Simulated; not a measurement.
## Run report: C4H6S, geometry relaxation (part 1 of 2)

The run: geometry relaxation of C4H6S, SMILES C=CSC=C. Method and program: MP2/6-31G*, RHF.

The geometry comes from this level: PBE0-D4/def2-TZVP. Figures and captions count atoms from 1; the log counts them from 0 in places.

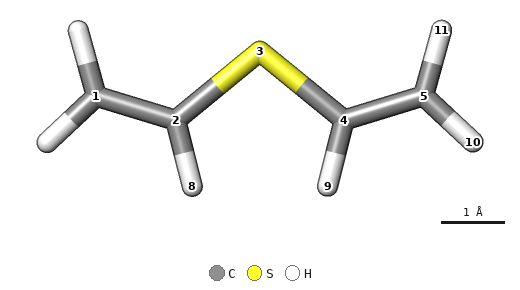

**Figure 1.** The starting structure (stick view, seen at a tilt; atoms are numbered from 1 in the order of the input).

Input file
```yaml
crystal:
  periodic: [false, false, false]
  atoms:
    - {symbol: C, position_ang: [-0.978960, 1.863600, 1.575880]}
    - {symbol: C, position_ang: [-0.752400, 0.825480, 0.779920]}
    - {symbol: S, position_ang: [0.811060, 0.427490, 0.122220]}
    - {symbol: C, position_ang: [0.448450, -0.997090, -0.812880]}
    - {symbol: C, position_ang: [1.345960, -1.658420, -1.533780]}
    - {symbol: H, position_ang: [-1.976540, 2.053440, 1.950410]}
    - {symbol: H, position_ang: [-0.193170, 2.547150, 1.875930]}
    - {symbol: H, position_ang: [-1.555880, 0.154230, 0.492130]}
    - {symbol: H, position_ang: [-0.585550, -1.325370, -0.767150]}
    - {symbol: H, position_ang: [1.053940, -2.540930, -2.088210]}
    - {symbol: H, position_ang: [2.383100, -1.349600, -1.594460]}
basis:
  gaussian: {orbitals: "6-31G*"}
magnetization: {spin_polarized: false, initial_magnetization: 0}
correlation: {method: mp2}
relax: {f_tol: 0.002}
output: {orbitals: {seedname: orbitals}}
```

Hardware: 1 thread of Arm Neoverse V2, 24 GiB of memory available, shared host.

Command:
```bash
dft run run.yaml --threads 1 --pin off --max-ram 3480MiB --events-out events.jsonl --progress --plain --runs-dir runs
```

Output
```
The last accepted step is kept in runs//last_step.txt (removed where the run ends without a failure and the disk answers)
Functional definition: HF
  name "HF"
  exchange = exact_x
  correlation = 0
these checks for a lower state are left out or cut short: cluster_reference
1037 factors; integrals over basis functions are off by at most 3.7e-4 eV
mean field evaluation 1: about -15029.3379 eV, gradient 2.8e1 eV
mean field evaluation 2: about -15029.4441 eV, gradient 2.8e1 eV
mean field evaluation 4: about -15031.9261 eV, gradient 3.9e0 eV
mean field evaluation 8: about -15031.9879 eV, gradient 6.9e-4 eV
mean field -15031.98794383 eV, -552.4153678885 hartree, gradient 4.9e-6 eV, S^2 0.000000; 0 other end points of the search recorded, 0 dependent functions left out; unrestricted orbitals would lower it
9 core orbitals not correlated: weight in the atoms' cores, before any rotation towards them, 1.000 or more for the frozen orbitals, at most 0.000 for the correlated occupied ones
reference -15031.98794383 eV, -552.4153678885 hartree; 14, 14 occupied and 68, 68 virtual orbitals, 1037 factors
second order -17.10067168 eV of doubles, -0.00000000 eV of singles
the calculation of the forces begins
relax step   1: F+E_penalty+E_count = -15049.08861551 eV  Δ(F+E_penalty+E_count) = +0.000e0 eV  max|allowed force component| = 5.753e-1 eV/Å  Δτ_max = 0.0000 Å  (43 SCF iters, accepted)
these checks for a lower state are left out or cut short: starts, cluster_reference, orbital_swaps, neighbouring_geometries, increment
1037 factors; integrals over basis functions are off by at most 3.8e-4 eV
mean field evaluation 16: about -15031.9750 eV, gradient 4.0e-1 eV
mean field -15031.97544067 eV, -552.4149084058 hartree, gradient 7.7e-7 eV, S^2 0.000000; 0 other end points of the search recorded, 0 dependent functions left out; unrestricted orbitals would lower it
[... from here on the field's lines of each further geometry are left out, up to the last ...]
relax step   2: F+E_penalty+E_count = -15049.10460364 eV  Δ(F+E_penalty+E_count) = -1.599e-2 eV  max|allowed force component| = 2.986e-1 eV/Å  Δτ_max = 0.0168 Å  (43 SCF iters, accepted)
relax step   3: F+E_penalty+E_count = -15049.10728144 eV  Δ(F+E_penalty+E_count) = -2.678e-3 eV  max|allowed force component| = 5.655e-2 eV/Å  Δτ_max = 0.0120 Å  (38 SCF iters, accepted)
relax step   4: F+E_penalty+E_count = -15049.10730852 eV  Δ(F+E_penalty+E_count) = -2.708e-5 eV  max|allowed force component| = 4.418e-2 eV/Å  Δτ_max = 0.0158 Å  (34 SCF iters, accepted)
relax step   5: F+E_penalty+E_count = -15049.10776550 eV  Δ(F+E_penalty+E_count) = -4.570e-4 eV  max|allowed force component| = 1.792e-2 eV/Å  Δτ_max = 0.0149 Å  (33 SCF iters, accepted)
relax step   6: F+E_penalty+E_count = -15049.10918999 eV  Δ(F+E_penalty+E_count) = -1.424e-3 eV  max|allowed force component| = 2.586e-1 eV/Å  Δτ_max = 0.1196 Å  (43 SCF iters, accepted)
relax step   7: F+E_penalty+E_count = -15049.11237965 eV  Δ(F+E_penalty+E_count) = -3.190e-3 eV  max|allowed force component| = 2.608e-1 eV/Å  Δτ_max = 0.0599 Å  (44 SCF iters, accepted)
relax step   8: F+E_penalty+E_count = -15049.12716788 eV  Δ(F+E_penalty+E_count) = -1.479e-2 eV  max|allowed force component| = 7.529e-2 eV/Å  Δτ_max = 0.1846 Å  (43 SCF iters, accepted)
relax step   9: F+E_penalty+E_count = -15049.12997172 eV  Δ(F+E_penalty+E_count) = -2.804e-3 eV  max|allowed force component| = 6.497e-2 eV/Å  Δτ_max = 0.0549 Å  (44 SCF iters, accepted)
relax step  10: F+E_penalty+E_count = -15049.11696002 eV  Δ(F+E_penalty+E_count) = +1.301e-2 eV  max|allowed force component| = 3.964e-1 eV/Å  Δτ_max = 0.1952 Å  (42 SCF iters, rejected (line search))
relax step  11: F+E_penalty+E_count = -15049.13198472 eV  Δ(F+E_penalty+E_count) = -2.013e-3 eV  max|allowed force component| = 4.390e-2 eV/Å  Δτ_max = 0.0817 Å  (45 SCF iters, accepted)
relax step  12: F+E_penalty+E_count = -15049.13174362 eV  Δ(F+E_penalty+E_count) = +2.411e-4 eV  max|allowed force component| = 1.396e-1 eV/Å  Δτ_max = 0.0982 Å  (42 SCF iters, rejected (line search))
relax step  13: F+E_penalty+E_count = -15049.13357024 eV  Δ(F+E_penalty+E_count) = -1.586e-3 eV  max|allowed force component| = 9.673e-3 eV/Å  Δτ_max = 0.0372 Å  (44 SCF iters, accepted)
relax step  14: F+E_penalty+E_count = -15049.13376454 eV  Δ(F+E_penalty+E_count) = -1.943e-4 eV  max|allowed force component| = 2.505e-2 eV/Å  Δτ_max = 0.0407 Å  (44 SCF iters, accepted)
relax step  15: F+E_penalty+E_count = -15049.13381395 eV  Δ(F+E_penalty+E_count) = -4.941e-5 eV  max|allowed force component| = 9.328e-3 eV/Å  Δτ_max = 0.0037 Å  (34 SCF iters, accepted)
relax step  16: F+E_penalty+E_count = -15049.13390304 eV  Δ(F+E_penalty+E_count) = -8.909e-5 eV  max|allowed force component| = 1.611e-2 eV/Å  Δτ_max = 0.0166 Å  (34 SCF iters, accepted)
relax step  17: F+E_penalty+E_count = -15049.13448382 eV  Δ(F+E_penalty+E_count) = -5.808e-4 eV  max|allowed force component| = 1.689e-1 eV/Å  Δτ_max = 0.1652 Å  (44 SCF iters, accepted)
relax step  18: F+E_penalty+E_count = -15049.13662104 eV  Δ(F+E_penalty+E_count) = -2.137e-3 eV  max|allowed force component| = 1.313e-1 eV/Å  Δτ_max = 0.0199 Å  (35 SCF iters, accepted)
relax step  19: F+E_penalty+E_count = -15049.14367578 eV  Δ(F+E_penalty+E_count) = -7.055e-3 eV  max|allowed force component| = 2.589e-1 eV/Å  Δτ_max = 0.1955 Å  (43 SCF iters, accepted)
relax step  20: F+E_penalty+E_count = -15049.15050644 eV  Δ(F+E_penalty+E_count) = -6.831e-3 eV  max|allowed force component| = 2.232e-1 eV/Å  Δτ_max = 0.0984 Å  (43 SCF iters, accepted)
relax step  21: F+E_penalty+E_count = -15049.15578565 eV  Δ(F+E_penalty+E_count) = -5.279e-3 eV  max|allowed force component| = 2.464e-1 eV/Å  Δτ_max = 0.1730 Å  (43 SCF iters, accepted)
relax step  22: F+E_penalty+E_count = -15049.16479258 eV  Δ(F+E_penalty+E_count) = -9.007e-3 eV  max|allowed force component| = 7.792e-2 eV/Å  Δτ_max = 0.1144 Å  (43 SCF iters, accepted)
relax step  23: F+E_penalty+E_count = -15049.16689762 eV  Δ(F+E_penalty+E_count) = -2.105e-3 eV  max|allowed force component| = 6.921e-2 eV/Å  Δτ_max = 0.0490 Å  (45 SCF iters, accepted)
relax step  24: F+E_penalty+E_count = -15049.16788078 eV  Δ(F+E_penalty+E_count) = -9.832e-4 eV  max|allowed force component| = 1.527e-2 eV/Å  Δτ_max = 0.0277 Å  (45 SCF iters, accepted)
relax step  25: F+E_penalty+E_count = -15049.16794441 eV  Δ(F+E_penalty+E_count) = -6.363e-5 eV  max|allowed force component| = 3.858e-2 eV/Å  Δτ_max = 0.0172 Å  (36 SCF iters, accepted)
relax step  26: F+E_penalty+E_count = -15049.16807754 eV  Δ(F+E_penalty+E_count) = -1.331e-4 eV  max|allowed force component| = 1.312e-2 eV/Å  Δτ_max = 0.0123 Å  (34 SCF iters, accepted)
relax step  27: F+E_penalty+E_count = -15049.16809371 eV  Δ(F+E_penalty+E_count) = -1.617e-5 eV  max|allowed force component| = 9.897e-3 eV/Å  Δτ_max = 0.0090 Å  (34 SCF iters, accepted)
relax step  28: F+E_penalty+E_count = -15049.16811447 eV  Δ(F+E_penalty+E_count) = -2.076e-5 eV  max|allowed force component| = 2.447e-3 eV/Å  Δτ_max = 0.0022 Å  (34 SCF iters, accepted)
9 core orbitals not correlated: weight in the atoms' cores, before any rotation towards them, 1.000 or more for the frozen orbitals, at most 0.000 for the correlated occupied ones
reference -15032.03891628 eV, -552.4172410912 hartree; 14, 14 occupied and 68, 68 virtual orbitals, 1037 factors
second order -17.12919905 eV of doubles, -0.00000000 eV of singles
the calculation of the forces begins
relax step  29: F+E_penalty+E_count = -15049.16811533 eV  Δ(F+E_penalty+E_count) = -8.609e-7 eV  max|allowed force component| = 5.378e-4 eV/Å  Δτ_max = 0.0012 Å  (33 SCF iters, accepted)
```

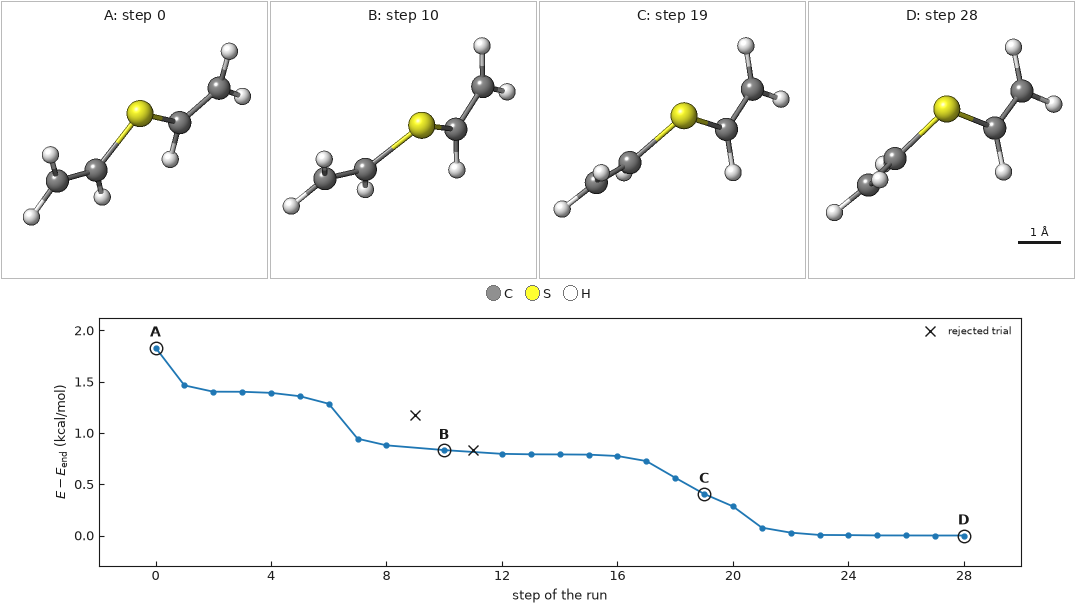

**Figure 2.** Frames of the relaxation (ball-and-stick view, seen at a tilt) above the curves, on which the letters mark them (the first geometry is step 0 here and step 1 in the log).

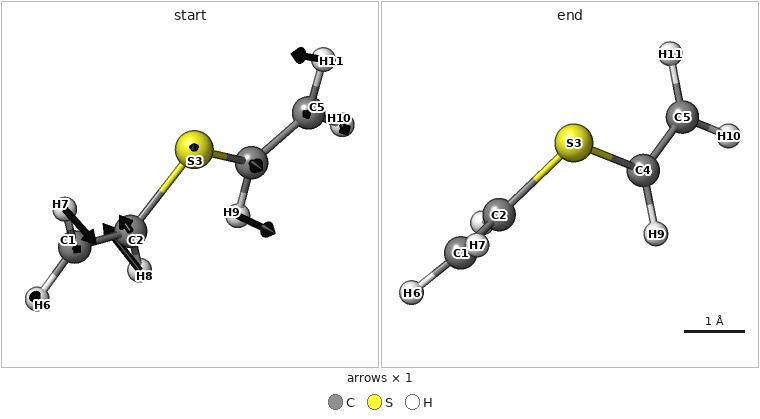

**Figure 3.** Before (left) and after (right) the relaxation, at one scale (ball-and-stick view, seen at a tilt). The black arrows give the displacements, at true length. The largest move after the best rigid fit is that of H8, 1.06 Å. Largest moves by element: H 1.06 Å, C 0.37 Å, S 0.14 Å. Among the contacts that change: C2–S3 1.742 → 1.767 Å, C1–C2 1.328 → 1.340 Å. Among the angles that change: C2–S3–C4 101.7° → 99.6°. After 28 geometry steps the energy has fallen by 1.83 kcal/mol. The largest force component goes from 0.58 to 0.00054 eV/Å. The line search rejected the trial steps at points 9, 11 (counted from 0) and went back. (Atoms are counted from 1 in the order of the input.)

```
these checks for a lower state are left out or cut short: cluster_reference
1037 factors; integrals over basis functions are off by at most 3.8e-4 eV
mean field -15032.03891628 eV, -552.4172410912 hartree, gradient 1.7e-6 eV, S^2 0.000000; 1 other end points of the search recorded, 0 dependent functions left out; unrestricted orbitals would lower it
9 core orbitals not correlated: weight in the atoms' cores, before any rotation towards them, 1.000 or more for the frozen orbitals, at most 0.000 for the correlated occupied ones
reference -15032.03891628 eV, -552.4172410912 hartree; 14, 14 occupied and 68, 68 virtual orbitals, 1037 factors
second order -17.12919905 eV of doubles, -0.00000000 eV of singles
the calculation of the forces begins
Total energy: -15049.16811533 eV, -553.0467275459 hartree
Atom 0 at    -1.027563     1.715000     1.597918 Å, force    -0.000061     0.000052     0.000091 eV/Å
Atom 1 at    -0.695281     1.054753     0.480711 Å, force     0.000324     0.000271    -0.000010 eV/Å
Atom 2 at     0.941632     0.465978     0.171183 Å, force    -0.000497    -0.000454    -0.000210 eV/Å
Atom 3 at     0.560426    -1.121076    -0.505506 Å, force     0.000538     0.000151     0.000144 eV/Å
Atom 4 at     1.202512    -1.628772    -1.565915 Å, force     0.000034     0.000020     0.000088 eV/Å
Atom 5 at    -2.019113     2.140187     1.714169 Å, force    -0.000088    -0.000153     0.000023 eV/Å
Atom 6 at    -0.321643     1.856110     2.409978 Å, force    -0.000020     0.000020    -0.000103 eV/Å
Atom 7 at    -1.408432     0.918237    -0.328878 Å, force     0.000008     0.000011    -0.000104 eV/Å
Atom 8 at    -0.179416    -1.702710     0.039462 Å, force     0.000033    -0.000032     0.000192 eV/Å
Atom 9 at     1.004364    -2.642489    -1.898459 Å, force    -0.000278     0.000163    -0.000192 eV/Å
Atom 10 at     1.942525    -1.055237    -2.114654 Å, force     0.000007    -0.000048     0.000080 eV/Å
Dipole moment:    -0.251802    -0.124492    -0.045715 e Å
Checks for a lower state left out: cluster_reference
```

Trajectory as extended XYZ (Å, eV, eV/Å), 29 frames, from step=1 to step=29
```
11
Properties=species:S:1:pos:R:3:forces:R:3 step=1 energy=-15049.08862
C    -0.9790    1.8636    1.5759   -0.1248   0.5188   0.4013
C    -0.7524    0.8255    0.7799   -0.2245  -0.4794  -0.2963
S     0.8111    0.4275    0.1222    0.5751   0.3037   0.0863
C     0.4485   -0.9971   -0.8129   -0.5753   0.0467   0.1880
C     1.3460   -1.6584   -1.5338    0.4423  -0.3389  -0.3674
H    -1.9765    2.0534    1.9504   -0.0413   0.0317   0.0332
H    -0.1932    2.5471    1.8759    0.0224   0.0498   0.0299
H    -1.5559    0.1542    0.4921   -0.0824  -0.0245   0.0028
H    -0.5856   -1.3254   -0.7671   -0.0619  -0.0556  -0.0202
H     1.0539   -2.5409   -2.0882    0.0113  -0.0478  -0.0372
H     2.3831   -1.3496   -1.5945    0.0591  -0.0047  -0.0204
11
Properties=species:S:1:pos:R:3:forces:R:3 step=2 energy=-15049.10460
C    -0.9849    1.8741    1.5841   -0.0075   0.0950   0.0694
C    -0.7566    0.8288    0.7816   -0.1840  -0.0771  -0.0092
S     0.8169    0.4280    0.1259    0.2986   0.1568   0.0459
C     0.4494   -1.0025   -0.8146   -0.1623  -0.1109  -0.0371
C     1.3529   -1.6673   -1.5431    0.0875  -0.0480  -0.0624
H    -1.9832    2.0659    1.9589   -0.0158   0.0017   0.0027
H    -0.1991    2.5581    1.8870    0.0087   0.0089   0.0041
H    -1.5633    0.1588    0.4940   -0.0227   0.0029   0.0051
H    -0.5849   -1.3350   -0.7686   -0.0083  -0.0198  -0.0093
H     1.0619   -2.5508   -2.0986   -0.0066  -0.0131  -0.0065
H     2.3909   -1.3582   -1.6066    0.0124   0.0037  -0.0026
11
Properties=species:S:1:pos:R:3:forces:R:3 step=3 energy=-15049.10728
C    -0.9877    1.8776    1.5869    0.0157  -0.0045  -0.0109
C    -0.7583    0.8292    0.7849   -0.0566   0.0288   0.0126
S     0.8260    0.4272    0.1337    0.0342   0.0124   0.0114
C     0.4507   -1.0073   -0.8133   -0.0058  -0.0527  -0.0334
C     1.3542   -1.6694   -1.5485    0.0012   0.0185   0.0102
H    -1.9882    2.0735    1.9549    0.0005  -0.0058   0.0006
H    -0.2012    2.5601    1.8930   -0.0013  -0.0038   0.0003
H    -1.5672    0.1636    0.4921    0.0130  -0.0017   0.0007
H    -0.5825   -1.3436   -0.7639    0.0070   0.0067   0.0081
H     1.0626   -2.5537   -2.1033   -0.0043   0.0017  -0.0002
H     2.3915   -1.3574   -1.6166   -0.0038   0.0004   0.0004
11
Properties=species:S:1:pos:R:3:forces:R:3 step=4 energy=-15049.10731
C    -0.9877    1.8789    1.5857    0.0073  -0.0013  -0.0130
C    -0.7592    0.8309    0.7831   -0.0380   0.0194   0.0056
S     0.8274    0.4195    0.1438    0.0442   0.0124   0.0074
C     0.4521   -1.0122   -0.8080   -0.0148  -0.0185  -0.0116
C     1.3536   -1.6673   -1.5509    0.0105   0.0043   0.0003
H    -1.9881    2.0739    1.9544   -0.0044   0.0093  -0.0116
H    -0.2011    2.5611    1.8915    0.0043  -0.0112   0.0163
H    -1.5690    0.1703    0.4832    0.0001  -0.0170   0.0128
H    -0.5788   -1.3534   -0.7522   -0.0086   0.0051  -0.0003
H     1.0608   -2.5484   -2.1098    0.0026  -0.0101   0.0048
H     2.3901   -1.3533   -1.6207   -0.0031   0.0075  -0.0107
11
Properties=species:S:1:pos:R:3:forces:R:3 step=5 energy=-15049.10777
C    -0.9884    1.8814    1.5831    0.0044  -0.0103  -0.0009
C    -0.7606    0.8332    0.7808    0.0079   0.0017   0.0068
S     0.8304    0.4124    0.1540    0.0017  -0.0095   0.0020
C     0.4533   -1.0174   -0.8029   -0.0008   0.0179   0.0066
C     1.3532   -1.6657   -1.5537    0.0026   0.0053  -0.0063
H    -1.9902    2.0808    1.9457   -0.0022   0.0119  -0.0103
H    -0.1992    2.5560    1.8989   -0.0008  -0.0026   0.0033
H    -1.5706    0.1740    0.4785   -0.0060  -0.0085  -0.0024
H    -0.5757   -1.3627   -0.7409   -0.0095  -0.0006   0.0042
H     1.0607   -2.5473   -2.1120    0.0059  -0.0096   0.0038
H     2.3870   -1.3448   -1.6317   -0.0032   0.0042  -0.0066
11
Properties=species:S:1:pos:R:3:forces:R:3 step=6 energy=-15049.10919
C    -0.9906    1.8925    1.5707   -0.0411   0.0318   0.0545
C    -0.7661    0.8397    0.7749    0.2586  -0.0934  -0.0605
S     0.8512    0.3516    0.2390   -0.2475  -0.0916  -0.0212
C     0.4624   -1.0535   -0.7630    0.1099   0.1308   0.0633
C     1.3472   -1.6475   -1.5775   -0.0643   0.0703   0.0450
H    -2.0047    2.1305    1.8787    0.0873   0.0154  -0.0094
H    -0.1880    2.5278    1.9375   -0.0794  -0.0247  -0.0384
H    -1.5811    0.2075    0.4312   -0.0014   0.0179  -0.0284
H    -0.5505   -1.4354   -0.6493    0.0509  -0.0258  -0.0147
H     1.0571   -2.5314   -2.1337    0.0233  -0.0108  -0.0144
H     2.3631   -1.2818   -1.7087   -0.0963  -0.0198   0.0243
11
Properties=species:S:1:pos:R:3:forces:R:3 step=7 energy=-15049.11238
C    -0.9897    1.8950    1.5644   -0.0359   0.0172   0.0214
C    -0.7649    0.8384    0.7740    0.2608  -0.1168  -0.0927
S     0.8576    0.3171    0.2834   -0.2455  -0.0604  -0.0115
C     0.4662   -1.0700   -0.7404    0.1257   0.0966   0.0261
C     1.3415   -1.6349   -1.5871   -0.1435   0.0704   0.0907
H    -2.0055    2.1496    1.8483    0.0490   0.0332  -0.0024
H    -0.1858    2.5191    1.9449   -0.0548  -0.0195  -0.0090
H    -1.5830    0.2246    0.4025    0.0232   0.0220   0.0039
H    -0.5368   -1.4719   -0.6038    0.0751  -0.0320  -0.0406
H     1.0530   -2.5160   -2.1490    0.0257  -0.0119  -0.0102
H     2.3473   -1.2510   -1.7371   -0.0799   0.0013   0.0243
11
Properties=species:S:1:pos:R:3:forces:R:3 step=8 energy=-15049.12717
C    -0.9753    1.8983    1.5287   -0.0117   0.0084  -0.0098
C    -0.7487    0.8255    0.7597    0.0200   0.0283   0.0703
S     0.8644    0.2029    0.4178   -0.0534  -0.0290  -0.0110
C     0.4634   -1.1245   -0.6670    0.0753   0.0039  -0.0236
C     1.3057   -1.5815   -1.6032    0.0096   0.0173   0.0260
H    -1.9905    2.2185    1.7315   -0.0040   0.0231  -0.0032
H    -0.1692    2.4768    1.9691   -0.0171   0.0023   0.0041
H    -1.5719    0.2601    0.3285    0.0293   0.0036  -0.0152
H    -0.4943   -1.6058   -0.4840   -0.0013  -0.0322  -0.0043
H     1.0497   -2.4577   -2.1873    0.0000  -0.0154  -0.0297
H     2.2669   -1.1127   -1.7937   -0.0467  -0.0104  -0.0036
```

Timing: the run behind this (11 atoms in its input) needed 1.8 min of wall time on one thread of Arm Neoverse V2. The machine was shared, and the program was a development build.
